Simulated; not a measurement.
Geometry relaxation of CHCl₂Si

- system: CHCl₂Si, multiplicity 2
- method: PBE0/def2-SVP, UKS

Figures and captions count atoms from 1; the log counts them from 0 in places.

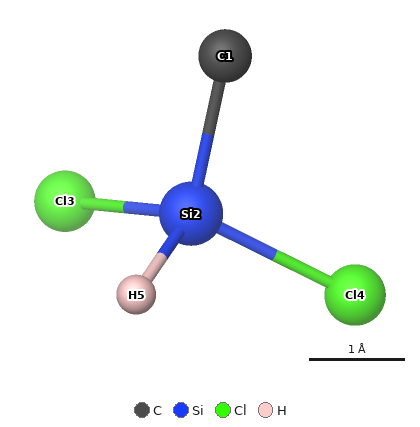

Fig. 1: The structure as given in the input (ball-and-stick view, seen at a tilt; atoms are numbered from 1 in the order of the input). Bond lengths as drawn: Cl–Si 2.04 Å, C–Si 1.81 Å and H–Si 1.47 Å.

### Input
```yaml
crystal:
  periodic: [false, false, false]
  atoms:
    - {symbol: C, position_ang: [0.127700, -0.285200, 0.743200]}
    - {symbol: Si, position_ang: [0.012700, 0.282700, -0.968900]}
    - {symbol: Cl, position_ang: [-1.510600, -0.698400, -1.899200]}
    - {symbol: Cl, position_ang: [-0.353700, 2.286200, -0.986900]}
    - {symbol: H, position_ang: [1.260700, 0.024000, -1.705100]}
basis:
  gaussian: {orbitals: def2-SVP}
magnetization: {spin_polarized: true, initial_magnetization: 1}
hamiltonian: {xc: {name: PBE0}}
relax: {}
```

Command:
```bash
dft run run.yaml --threads 1 --pin off --max-ram 3480MiB --events-out events.jsonl --progress --plain --runs-dir runs
```

### Log
```
The last accepted step is kept in runs//last_step.txt (removed where the run ends without a failure and the disk answers)
Functional definition: PBE0
  name "PBE0"
  parameter a = 0.25
  parameter kappa = 0.804
  parameter beta = 0.06672455060314922
  exchange = (1 - a)*pbe_x(kappa = kappa, mu = beta*pi^2/3) + a*exact_x
  correlation = pbe_c(beta = beta)
736 factors; integrals over basis functions are off by at most 4.0e-4 eV
mean field evaluation 1: about -33948.0549 eV, gradient 9.3e0 eV
mean field evaluation 2: about -33948.2981 eV, gradient 7.0e0 eV
mean field evaluation 4: about -33948.6154 eV, gradient 3.4e-1 eV
mean field evaluation 8: about -33948.6224 eV, gradient 2.9e-2 eV
mean field evaluation 16: about -33948.6224 eV, gradient 7.1e-4 eV
mean field evaluation 32: about -33948.8808 eV, gradient 8.8e-3 eV
mean field evaluation 64: about -33948.8811 eV, gradient 1.7e-5 eV
mean field evaluation 96: about -33948.8810 eV, gradient 1.1e-2 eV
mean field evaluation 128: about -33948.8792 eV, gradient 1.1e-2 eV
mean field evaluation 160: about -33948.8793 eV, gradient 1.1e-2 eV
mean field -33948.88106674 eV, -1247.5983678247 hartree, gradient 2.4e-10 eV, S^2 1.392707; 6 other end points of the search recorded, 0 dependent functions left out
the calculation of the forces begins
reference -33948.88108530 eV, -1247.5983685066 hartree; 28, 27 occupied and 45, 46 virtual orbitals, 736 factors
relax step   1: F+E_penalty+E_count = -33948.88106674 eV  Δ(F+E_penalty+E_count) = +0.000e0 eV  max|allowed force component| = 1.532e0 eV/Å  Δτ_max = 0.0000 Å  (755 SCF iters, accepted)
these checks for a lower state are left out or cut short: starts, cluster_reference, orbital_swaps, neighbouring_geometries, increment
736 factors; integrals over basis functions are off by at most 4.2e-4 eV
mean field evaluation 192: about -33948.9477 eV, gradient 5.8e-6 eV
mean field -33948.94772261 eV, -1247.6008173826 hartree, gradient 4.1e-8 eV, S^2 1.357608; 0 other end points of the search recorded, 0 dependent functions left out
[... from here on the field's lines of each further geometry are left out, up to the last ...]
relax step   2: F+E_penalty+E_count = -33948.94772261 eV  Δ(F+E_penalty+E_count) = -6.666e-2 eV  max|allowed force component| = 7.427e-1 eV/Å  Δτ_max = 0.0476 Å  (117 SCF iters, accepted)
relax step   3: F+E_penalty+E_count = -33948.96517056 eV  Δ(F+E_penalty+E_count) = -1.745e-2 eV  max|allowed force component| = 1.409e-1 eV/Å  Δτ_max = 0.0348 Å  (109 SCF iters, accepted)
relax step   4: F+E_penalty+E_count = -33948.96564110 eV  Δ(F+E_penalty+E_count) = -4.705e-4 eV  max|allowed force component| = 1.027e-2 eV/Å  Δτ_max = 0.0057 Å  (101 SCF iters, accepted)
relax step   5: F+E_penalty+E_count = -33948.96566172 eV  Δ(F+E_penalty+E_count) = -2.062e-5 eV  max|allowed force component| = 3.605e-3 eV/Å  Δτ_max = 0.0021 Å  (109 SCF iters, accepted)
relax step   6: F+E_penalty+E_count = -33948.96573243 eV  Δ(F+E_penalty+E_count) = -7.071e-5 eV  max|allowed force component| = 1.538e-2 eV/Å  Δτ_max = 0.0260 Å  (115 SCF iters, accepted)
relax step   7: F+E_penalty+E_count = -33948.96588949 eV  Δ(F+E_penalty+E_count) = -1.571e-4 eV  max|allowed force component| = 1.319e-2 eV/Å  Δτ_max = 0.0057 Å  (114 SCF iters, accepted)
relax step   8: F+E_penalty+E_count = -33948.96638882 eV  Δ(F+E_penalty+E_count) = -4.993e-4 eV  max|allowed force component| = 2.375e-2 eV/Å  Δτ_max = 0.0148 Å  (129 SCF iters, accepted)
relax step   9: F+E_penalty+E_count = -33948.96980382 eV  Δ(F+E_penalty+E_count) = -3.415e-3 eV  max|allowed force component| = 6.294e-2 eV/Å  Δτ_max = 0.0298 Å  (77 SCF iters, accepted)
relax step  10: F+E_penalty+E_count = -33948.97157385 eV  Δ(F+E_penalty+E_count) = -1.770e-3 eV  max|allowed force component| = 7.813e-2 eV/Å  Δτ_max = 0.0110 Å  (119 SCF iters, accepted)
relax step  11: F+E_penalty+E_count = -33948.98378413 eV  Δ(F+E_penalty+E_count) = -1.221e-2 eV  max|allowed force component| = 1.822e-1 eV/Å  Δτ_max = 0.1219 Å  (120 SCF iters, accepted)
relax step  12: F+E_penalty+E_count = -33948.98584726 eV  Δ(F+E_penalty+E_count) = -2.063e-3 eV  max|allowed force component| = 2.709e-2 eV/Å  Δτ_max = 0.0254 Å  (106 SCF iters, accepted)
the calculation of the forces begins
reference -33948.98607724 eV, -1247.6022268892 hartree; 28, 27 occupied and 45, 46 virtual orbitals, 736 factors
relax step  13: F+E_penalty+E_count = -33948.98605856 eV  Δ(F+E_penalty+E_count) = -2.113e-4 eV  max|allowed force component| = 8.178e-3 eV/Å  Δτ_max = 0.0110 Å  (66 SCF iters, accepted)
736 factors; integrals over basis functions are off by at most 5.4e-4 eV
mean field evaluation 384: about -33948.8350 eV, gradient 7.2e-3 eV
mean field evaluation 416: about -33948.9802 eV, gradient 1.9e-6 eV
```

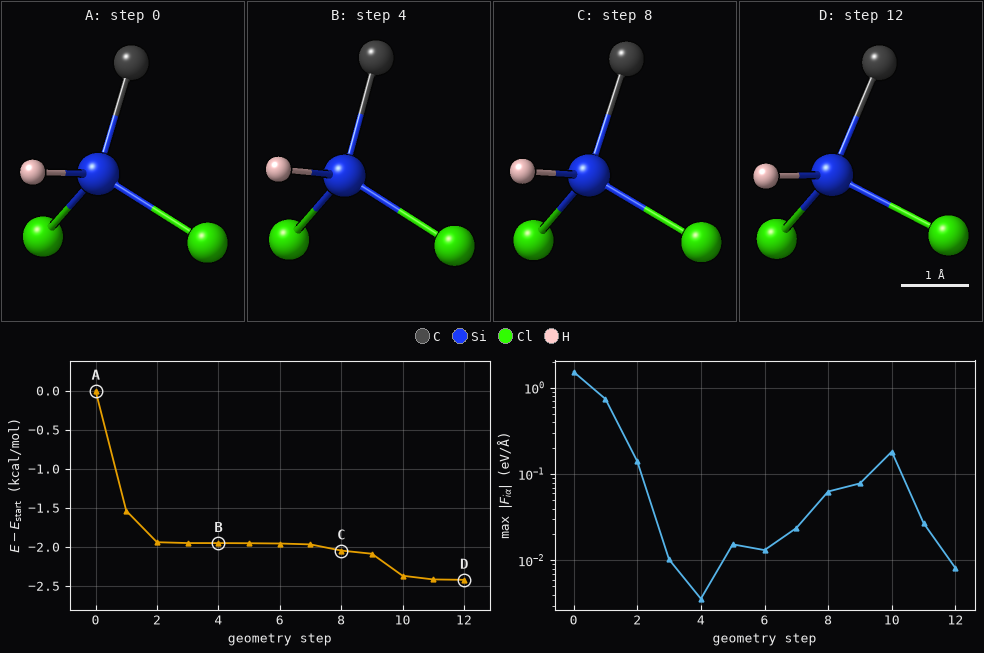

Fig. 2: Frames of the relaxation (ball-and-stick view, seen at a tilt) above the curves, on which the letters mark them (the first geometry is step 0 here and step 1 in the log).

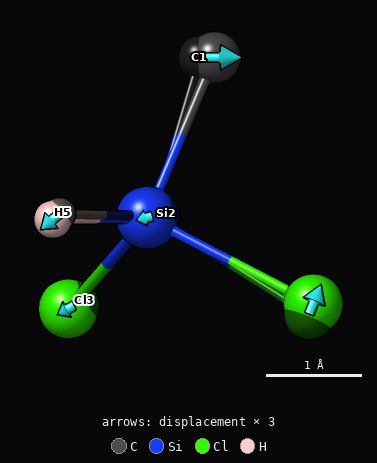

Fig. 3: Start (faint) and end (solid) with the displacements as teal arrows, magnified 3 times (ball-and-stick view, seen at a tilt). The two geometries are laid on each other by the best rigid fit. After 12 geometry steps the energy has fallen by 2.42 kcal/mol. Largest force component: 1.5 eV/Å at the start, 0.0082 eV/Å at the end. The atom that moves furthest after the best rigid fit is C1 (0.15 Å). By element the largest moves are C 0.15 Å, Cl 0.12 Å, H 0.09 Å, Si 0.06 Å. Among the contacts that change: C1–Si2 1.807 → 1.888 Å, Si2–Cl4 2.037 → 2.060 Å, Si2–Cl3 2.037 → 2.055 Å, Si2–H5 1.472 → 1.484 Å. Among the angles that change: C1–Si2–Cl4 109.2° → 98.4°, C1–Si2–H5 111.4° → 116.4°, C1–Si2–Cl3 109.2° → 112.1°. (Atoms are counted from 1 in the order of the input.)

```
mean field -33948.98605856 eV, -1247.6022262029 hartree, gradient 6.4e-6 eV, S^2 1.264300; 5 other end points of the search recorded, 0 dependent functions left out
the calculation of the forces begins
reference -33948.98607724 eV, -1247.6022268892 hartree; 28, 27 occupied and 45, 46 virtual orbitals, 736 factors
Total energy: -33948.98607724 eV, -1247.6022268892 hartree
Atom 0 at     0.097665    -0.158615     0.826539 Å, force     0.002625     0.002791     0.003762 eV/Å
Atom 1 at     0.025459     0.241412    -1.017291 Å, force     0.006954    -0.007755    -0.008178 eV/Å
Atom 2 at    -1.515309    -0.737258    -1.960668 Å, force     0.000869     0.004131    -0.001904 eV/Å
Atom 3 at    -0.337308     2.264173    -0.870983 Å, force    -0.003088     0.000772     0.001096 eV/Å
Atom 4 at     1.266292    -0.000412    -1.794496 Å, force    -0.007360     0.000061     0.005224 eV/Å
Dipole moment:     0.181059    -0.049911    -0.216650 e Å
```

### Trajectory as extended XYZ (Å, eV, eV/Å), 13 frames, from step=1 to step=13
```
5
Properties=species:S:1:pos:R:3:forces:R:3 step=1 energy=-33948.88107
C     0.1277   -0.2852    0.7432    0.2146  -0.5505   1.5315
Si    0.0127    0.2827   -0.9689   -0.0042   0.3974  -1.2944
Cl   -1.5106   -0.6984   -1.8992   -0.3867  -0.2000  -0.2184
Cl   -0.3537    2.2862   -0.9869   -0.1270   0.4690  -0.0128
H     1.2607    0.0240   -1.7051    0.3032  -0.1160  -0.0059
5
Properties=species:S:1:pos:R:3:forces:R:3 step=2 energy=-33948.94772
C     0.1663   -0.3056    0.7621    0.0999  -0.2563   0.7138
Si    0.0086    0.2874   -0.9794   -0.2855   0.3372  -0.7427
Cl   -1.5454   -0.6913   -1.9215    0.1007   0.0576   0.0439
Cl   -0.3803    2.3144   -1.0023    0.0318  -0.1192  -0.0098
H     1.2877    0.0044   -1.6759    0.0531  -0.0193  -0.0052
5
Properties=species:S:1:pos:R:3:forces:R:3 step=3 energy=-33948.96517
C     0.1845   -0.3202    0.7880    0.0052  -0.0283   0.0864
Si   -0.0035    0.2933   -0.9834   -0.0438   0.0598  -0.1409
Cl   -1.5453   -0.6853   -1.9341    0.0319   0.0189   0.0314
Cl   -0.3817    2.3167   -1.0156    0.0065  -0.0468   0.0114
H     1.2828    0.0048   -1.6717    0.0001  -0.0036   0.0118
5
Properties=species:S:1:pos:R:3:forces:R:3 step=4 energy=-33948.96564
C     0.1830   -0.3198    0.7885   -0.0012  -0.0005   0.0034
Si   -0.0035    0.2949   -0.9889    0.0041  -0.0048   0.0103
Cl   -1.5455   -0.6852   -1.9317    0.0014   0.0013  -0.0037
Cl   -0.3824    2.3156   -1.0136    0.0009   0.0003  -0.0039
H     1.2852    0.0038   -1.6712   -0.0051   0.0037  -0.0060
5
Properties=species:S:1:pos:R:3:forces:R:3 step=5 energy=-33948.96566
C     0.1826   -0.3200    0.7900   -0.0007   0.0004  -0.0001
Si   -0.0033    0.2945   -0.9877    0.0036  -0.0013  -0.0007
Cl   -1.5447   -0.6849   -1.9322   -0.0022  -0.0019  -0.0006
Cl   -0.3819    2.3151   -1.0142   -0.0004   0.0027   0.0009
H     1.2841    0.0047   -1.6728   -0.0003   0.0000   0.0004
5
Properties=species:S:1:pos:R:3:forces:R:3 step=6 energy=-33948.96573
C     0.1917   -0.2967    0.7971   -0.0134   0.0075  -0.0028
Si   -0.0058    0.2881   -0.9897    0.0154  -0.0079  -0.0020
Cl   -1.5428   -0.6827   -1.9502   -0.0002  -0.0039   0.0051
Cl   -0.3854    2.3087   -0.9975    0.0024  -0.0007   0.0073
H     1.2791   -0.0081   -1.6767   -0.0042   0.0050  -0.0076
5
Properties=species:S:1:pos:R:3:forces:R:3 step=7 energy=-33948.96589
C     0.1865   -0.2944    0.7978   -0.0040   0.0083   0.0061
Si   -0.0039    0.2872   -0.9904    0.0132  -0.0095  -0.0058
Cl   -1.5416   -0.6848   -1.9483   -0.0050  -0.0034  -0.0042
Cl   -0.3833    2.3077   -0.9946   -0.0017   0.0049   0.0081
H     1.2791   -0.0065   -1.6814   -0.0025  -0.0003  -0.0042
5
Properties=species:S:1:pos:R:3:forces:R:3 step=8 energy=-33948.96639
C     0.1779   -0.2830    0.8015    0.0025   0.0238   0.0169
Si   -0.0003    0.2833   -0.9929    0.0094  -0.0188  -0.0133
Cl   -1.5393   -0.6886   -1.9488   -0.0023  -0.0016  -0.0164
Cl   -0.3799    2.3037   -0.9840   -0.0034   0.0040   0.0202
H     1.2785   -0.0061   -1.6927   -0.0063  -0.0074  -0.0075
5
Properties=species:S:1:pos:R:3:forces:R:3 step=9 energy=-33948.96980
C     0.1636   -0.2580    0.8094   -0.0232   0.0629   0.0290
Si    0.0055    0.2752   -0.9974    0.0341  -0.0545  -0.0339
Cl   -1.5343   -0.6955   -1.9531    0.0045  -0.0114  -0.0182
Cl   -0.3738    2.2950   -0.9617    0.0064   0.0025   0.0559
H     1.2757   -0.0074   -1.7140   -0.0219   0.0004  -0.0328
5
Properties=species:S:1:pos:R:3:forces:R:3 step=10 energy=-33948.97157
C     0.1555   -0.2518    0.8134   -0.0314   0.0781   0.0165
Si    0.0083    0.2731   -0.9979    0.0211  -0.0482  -0.0422
Cl   -1.5308   -0.7009   -1.9527    0.0137  -0.0062  -0.0067
Cl   -0.3701    2.2944   -0.9563    0.0140  -0.0275   0.0673
H     1.2739   -0.0055   -1.7232   -0.0173   0.0038  -0.0348
5
Properties=species:S:1:pos:R:3:forces:R:3 step=11 energy=-33948.98378
C     0.0849   -0.1560    0.8396    0.0319   0.0351  -0.1822
Si    0.0350    0.2407   -1.0175   -0.0295  -0.0966   0.1117
Cl   -1.5106   -0.7342   -1.9576   -0.0034  -0.0146  -0.0033
Cl   -0.3387    2.2583   -0.8681    0.0098   0.0657   0.0100
H     1.2661    0.0005   -1.8133   -0.0087   0.0104   0.0638
5
Properties=species:S:1:pos:R:3:forces:R:3 step=12 energy=-33948.98585
C     0.1033   -0.1680    0.8270   -0.0072   0.0142  -0.0192
Si    0.0235    0.2442   -1.0158    0.0231  -0.0271  -0.0002
Cl   -1.5180   -0.7336   -1.9602    0.0129   0.0045   0.0043
Cl   -0.3402    2.2664   -0.8799   -0.0033   0.0091   0.0105
H     1.2682    0.0003   -1.7880   -0.0255  -0.0008   0.0046
5
Properties=species:S:1:pos:R:3:forces:R:3 step=13 energy=-33948.98606
C     0.0977   -0.1586    0.8265    0.0026   0.0028   0.0038
Si    0.0255    0.2414   -1.0173    0.0070  -0.0078  -0.0082
Cl   -1.5153   -0.7373   -1.9607    0.0009   0.0041  -0.0019
Cl   -0.3373    2.2642   -0.8710   -0.0031   0.0008   0.0011
H     1.2663   -0.0004   -1.7945   -0.0074   0.0001   0.0052
```

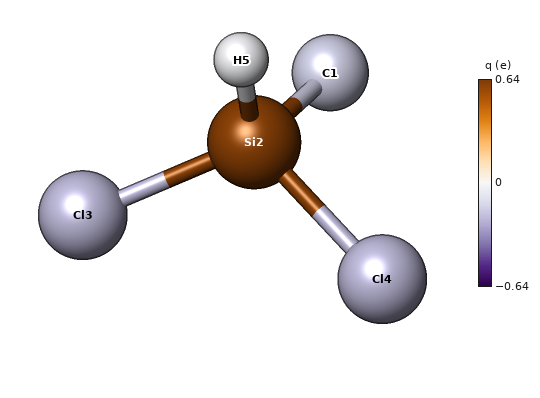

Fig. 4: Mulliken charges, as the colour of each atom (ball-and-stick view, seen at a tilt; atoms are numbered from 1 in the order of the input). By element: C −0.16, Si +0.61, Cl −0.21 and H −0.03 e.

### Key numbers

```json
{"quantity": "outcome", "value": "converged"}
{"quantity": "total energy", "value": "−1247.602227 hartree"}
{"quantity": "basis functions", "value": "73"}
{"quantity": "largest force", "value": "0.013 eV/Å"}
{"quantity": "⟨S²⟩", "value": "1.264"}
{"quantity": "SCF solution under orbital rotations", "value": "stable"}
{"quantity": "dipole moment", "value": "1.38 D"}
{"quantity": "hardware", "value": "1 thread of Arm Neoverse V1, 24 GiB of memory available, shared host"}
{"quantity": "wall time", "value": "4.5 min"}
{"quantity": "peak memory", "value": "0.28 GiB"}
```

### Remarks

⟨S²⟩ is 1.26 against 0.75 for a pure state: the solution is spin-contaminated.
